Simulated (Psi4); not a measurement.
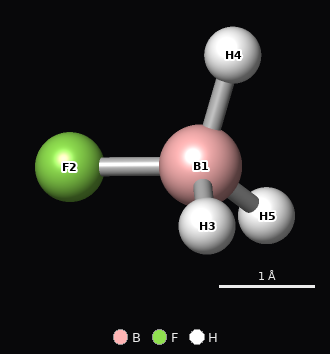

The input geometry (ball-and-stick view, seen at a tilt; atoms are numbered from 1 in the order of the input). Bond lengths as drawn: B–F 1.45 Å and B–H 1.23 Å.

## Polarizability calculation of BH3F (charge −1)

- system: BH3F, charge −1, SMILES [H][B-]([H])([H])F
- method: HF/pcSseg-2, RHF (Psi4 1.11)

The geometry comes from this level: GFN2-xTB.

**The input (run.py)**
```python
import psi4

psi4.set_memory(1600000000)
psi4.set_num_threads(1)
psi4.set_output_file('bfh3.out', False)

with open('bfh3.xyz') as f:
    atoms = ''.join(f.readlines()[2:])
molecule = psi4.geometry('-1 1\n' + atoms + '')

psi4.set_options(dict(basis='pcSseg-2', scf_type='pk'))

e_tot, wfn = psi4.properties("scf", properties=['dipole_polarizabilities'], molecule=molecule, return_wfn=True)
print(f'scf energy: {e_tot:.10f} Eh')
```

**File bfh3.xyz**
```
5
BFH3
B     -0.000350     0.000360    -0.057130
F      0.012500    -0.020940     1.389230
H      1.160070     0.011720    -0.454270
H     -0.590550     1.012650    -0.424140
H     -0.581670    -1.003790    -0.453700
```

Run on 1 thread of Intel Xeon @ 2.50GHz (Skylake/Cascade Lake), 192 GiB of memory available, shared host.

Run as:
```bash
python run.py
```

**What the program printed**
```
Psi4 1.11 release

   => Loading Basis Set <=

    Name: PCSSEG-2
    Role: ORBITAL
    Keyword: BASIS

         ---------------------------------------------------------
                                   SCF
                              RHF Reference
                        1 Threads,   1525 MiB Core
         ---------------------------------------------------------

  ==> Geometry <==

    Molecular point group: c1
    Full point group: C1

    Geometry (in Angstrom), charge = -1, multiplicity = 1:

       Center              X                  Y                   Z               Mass
    ------------   -----------------  -----------------  -----------------  -----------------
         B           -0.007052203320     0.011656058217    -0.796481531820    11.009305360000
         F            0.005797796680    -0.009643941783     0.649878468180    18.998403162730
         H            1.153367796680     0.023016058217    -1.193621531820     1.007825032230
         H           -0.597252203320     1.023946058217    -1.163491531820     1.007825032230
         H           -0.588372203320    -0.992493941783    -1.193051531820     1.007825032230

  Running in c1 symmetry.

  Rotational constants: A =      4.11335  B =      0.79158  C =      0.79152 [cm^-1]
  Rotational constants: A = 123315.25312  B =  23730.96771  C =  23729.22538 [MHz]
  Nuclear repulsion =   30.296986634617177

  Charge       = -1
  Multiplicity = 1
  Electrons    = 18
  Nalpha       = 9
  Nbeta        = 9

  ==> Algorithm <==

  SCF Algorithm Type is PK.
  DIIS enabled.
  MOM disabled.
  Fractional occupation disabled.
  Guess Type is SAD.
  Energy threshold   = 1.00e-06
  Density threshold  = 1.00e-06
  Integral threshold = 1.00e-12

  ==> Primary Basis <==

  Basis Set: PCSSEG-2
    Blend: PCSSEG-2
    Number of shells: 42
    Number of basis functions: 114
    Number of Cartesian functions: 127
    Spherical Harmonics?: true
    Max angular momentum: 3

  ==> Integral Setup <==

  Using in-core PK algorithm.
   Calculation information:
      Number of atoms:                   5
      Number of AO shells:              42
      Number of primitives:             72
      Number of atomic orbitals:       127
      Number of basis functions:       114

      Integral cutoff                 1.00e-12
      Number of threads:                 1

  Performing in-core PK
  Using 42974580 doubles for integral storage.
  We computed 406467 shell quartets total.
  Whereas there are 408156 unique shell quartets.

  ==> DiskJK: Disk-Based J/K Matrices <==

    J tasked:                  Yes
    K tasked:                  Yes
    wK tasked:                  No
    Memory [MiB]:             1144
    Schwarz Cutoff:          1E-12

  Minimum eigenvalue in the overlap matrix is 1.2468389752E-03.
  Reciprocal condition number of the overlap matrix is 1.8378650836E-04.
    Using symmetric orthogonalization.

  ==> Pre-Iterations <==

  SCF Guess: Superposition of Atomic Densities via on-the-fly atomic UHF (no occupation information).

   -------------------------
    Irrep   Nso     Nmo
   -------------------------
     A        114     114
   -------------------------
    Total     114     114
   -------------------------

  ==> Iterations <==

                        Total Energy        Delta E     RMS |[F,P]|

   @RHF iter SAD:  -125.01982890868682   -1.25020e+02   0.00000e+00
   @RHF iter   1:  -125.87556776405373   -8.55739e-01   3.37941e-03 ADIIS/DIIS
   @RHF iter   2:  -125.93475753698762   -5.91898e-02   2.03565e-03 ADIIS/DIIS
   @RHF iter   3:  -125.94963569060000   -1.48782e-02   2.47080e-04 ADIIS/DIIS
   @RHF iter   4:  -125.95012083480466   -4.85144e-04   7.56791e-05 DIIS
   @RHF iter   5:  -125.95019027069064   -6.94359e-05   1.28822e-05 DIIS
   @RHF iter   6:  -125.95019289460964   -2.62392e-06   2.46726e-06 DIIS
   @RHF iter   7:  -125.95019301078428   -1.16175e-07   3.08515e-07 DIIS
  Energy and wave function converged.

  ==> Post-Iterations <==

    Orbital Energies [Eh]
    ---------------------

    Doubly Occupied:

       1A    -25.987150     2A     -7.336692     3A     -1.287274
       4A     -0.495586     5A     -0.385766     6A     -0.385716
       7A     -0.344966     8A     -0.187872     9A     -0.187552

    Virtual:

      10A      0.304066    11A      0.322399    12A      0.322450
      13A      0.346150    14A      0.415197    15A      0.415249
      16A      0.464719    17A      0.641015    18A      0.697536
      19A      0.697818    20A      0.819800    21A      0.865584
      22A      0.888252    23A      0.888333    24A      1.070434
      25A      1.070510    26A      1.145994    27A      1.147219
      28A      1.147222    29A      1.335023    30A      1.352833
      31A      1.431802    32A      1.431879    33A      1.533694
      34A      1.533795    35A      1.619465    36A      1.632333
      37A      1.746217    38A      1.847469    39A      1.847509
      40A      2.056409    41A      2.057553    42A      2.235407
      43A      2.253804    44A      2.255050    45A      2.360700
      46A      2.571926    47A      2.572014    48A      2.727368
      49A      2.727668    50A      2.875299    51A      3.252579
      52A      3.252656    53A      3.377908    54A      3.483639
      55A      3.483716    56A      3.494826    57A      3.631711
      58A      3.751865    59A      3.752921    60A      3.768466
      61A      3.768831    62A      3.980240    63A      3.980542
      64A      4.123076    65A      4.290423    66A      4.391989
      67A      4.423971    68A      4.424057    69A      4.548673
      70A      4.562333    71A      4.562861    72A      4.655088
      73A      4.655466    74A      4.817899    75A      5.055613
      76A      5.055776    77A      5.066990    78A      5.070066
      79A      5.129276    80A      5.198216    81A      5.198230
      82A      5.286119    83A      5.286381    84A      5.326902
      85A      5.414805    86A      5.468072    87A      5.468459
      88A      5.700876    89A      5.828505    90A      5.828937
      91A      5.969036    92A      6.014910    93A      6.015383
      94A      6.022315    95A      6.074901    96A      6.076919
      97A      6.198480    98A      6.426849    99A      6.427671
     100A      7.054445   101A      8.467868   102A      8.467890
     103A      8.871806   104A      8.872033   105A      9.236716
     106A     11.315563   107A     11.315691   108A     11.943582
     109A     13.123235   110A     13.124872   111A     13.145537
     112A     44.516185   113A     44.516261   114A     44.864193

    Final Occupation by Irrep:
              A
    DOCC [     9 ]
    NA   [     9 ]
    NB   [     9 ]

  @RHF Final Energy:  -125.95019301078428

   => Energetics <=

    Nuclear Repulsion Energy =             30.2969866346171770
    One-Electron Energy =                -239.2971569297639007
    Two-Electron Energy =                  83.0499772843624413
    Total Energy =                       -125.9501930107842753

Computation Completed

Properties will be evaluated at   0.000000,   0.000000,   0.000000 [a0]

Properties computed using the SCF density matrix

 Multipole Moments:

 ------------------------------------------------------------------------------------
     Multipole            Electronic (a.u.)      Nuclear  (a.u.)        Total (a.u.)
 ------------------------------------------------------------------------------------

 L = 1.  Multiply by 2.5417464519 to convert [e a0] to [Debye]
 Dipole X            :          0.0377701           -0.0289836            0.0087865
 Dipole Y            :         -0.0647225            0.0490440           -0.0156785
 Dipole Z            :          4.0774765           -3.1816677            0.8958088
 Magnitude           :                                                    0.8959891

 ------------------------------------------------------------------------------------

         ---------------------------------------------------------
                       CPSCF Linear Response Solver
         ---------------------------------------------------------

   ==> Requested Responses <==

    Dipole polarizabilities

   ==> Coupled-Perturbed RHF Solver <==

    Maxiter             =         100
    Convergence         =   1.000E-06
    Number of equations =           3
   -----------------------------------------------------
     Iter   Residual RMS      Max RMS  Remain  Time [s]
   -----------------------------------------------------
    Guess      1.887e+00    1.891e+00       3         0
        1      6.239e-01    6.876e-01       3         1
        2      1.991e-01    2.385e-01       3         2
        3      4.530e-02    5.727e-02       3         3
        4      9.449e-03    1.194e-02       3         4
        5      2.671e-03    3.145e-03       3         5
        6      4.426e-04    4.657e-04       3         6
        7      8.973e-05    9.682e-05       3         7
        8      1.094e-05    1.479e-05       3         7
        9      1.931e-06    2.347e-06       3         8
       10      4.606e-07    6.471e-07       0         9
   -----------------------------------------------------

    Solver has converged.

   ==> Response Properties <==

    => Dipole polarizabilities <=

              X          Y          Z
    ----- ---------- ---------- ----------
      X     26.46872   -0.01489   -0.05757
      Y     -0.01489   26.47821    0.09035
      Z     -0.05757    0.09035   19.61700

	total time  =         14 seconds =       0.23 minutes
```

**Standard output**
```
scf energy: -125.9501930108 Eh
```

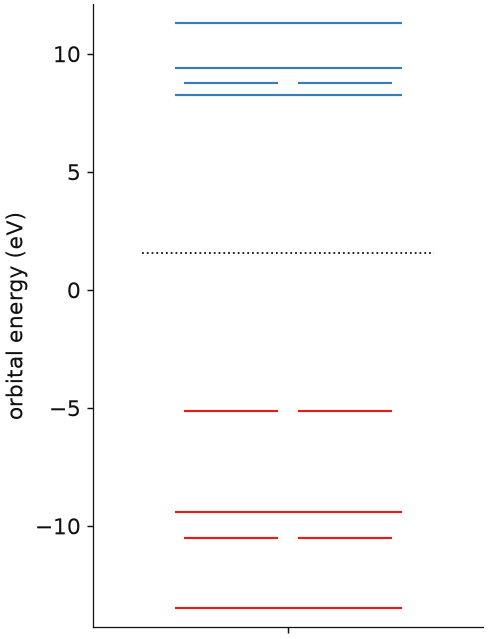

Orbital energies near the frontier; the dotted line parts filled from empty levels, and levels within 0.02 eV of each other stand side by side. Highest filled −5.10 eV, lowest empty 8.27 eV, 13.37 eV apart.

**Summary**

| quantity | value |
| --- | --- |
| outcome | converged |
| total energy | −125.950193 hartree |
| basis functions | 114 |
| HOMO | −5.10 eV |
| LUMO | 8.27 eV |
| wall time | 15 s |
| peak memory | 0.52 GiB |
